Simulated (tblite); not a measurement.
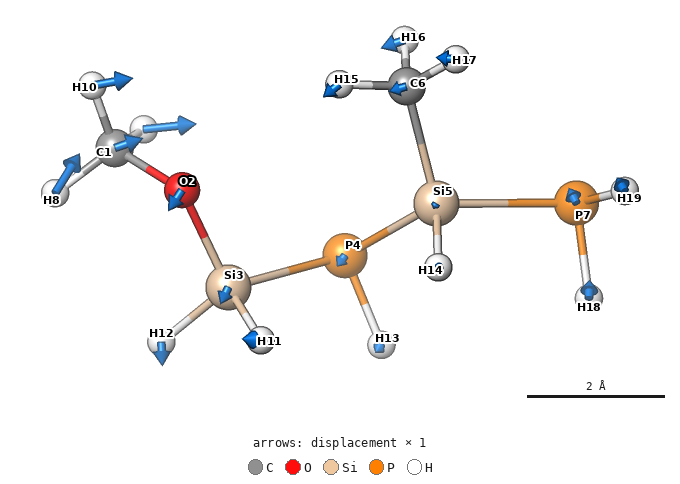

A relaxation of C₂H₁₂OP₂Si₂. The starting structure is drawn; blue arrows show the displacements, at their true length. The two geometries are superimposed by the best rigid fit.

The picture is a ball-and-stick view, seen at a tilt.

These are results of GFN2-xTB geometry optimisation, gas phase (tblite 0.8.0), not measurements. 

**Atoms of which element are displaced furthest, and by how much?**

Hydrogen: up to 0.83 Å, against 0.45 Å for carbon.

**What happened in the run?**

Over 157 geometry steps the energy falls by 0.323 eV. The atom that moves furthest after the best rigid fit is an H atom (0.83 Å). Largest moves by element: H 0.83 Å, C 0.45 Å, O 0.37 Å, P 0.29 Å, Si 0.28 Å. Among the contacts that change: C–Si 1.836 → 1.904 Å, H–P 1.422 → 1.382 Å, C–O 1.426 → 1.396 Å, P–Si 2.218 → 2.246 Å. Among the angles between lasting bonds that change: O–Si–H 110.7° → 98.5°, C–O–Si 119.2° → 127.7°, P–Si–H 109.8° → 118.0°. Among other motions, groups turn about O–Si by about 40°, C–O by about 20°. The run took 2.8 s on 1 thread of Arm Neoverse N1, with other jobs on the host.
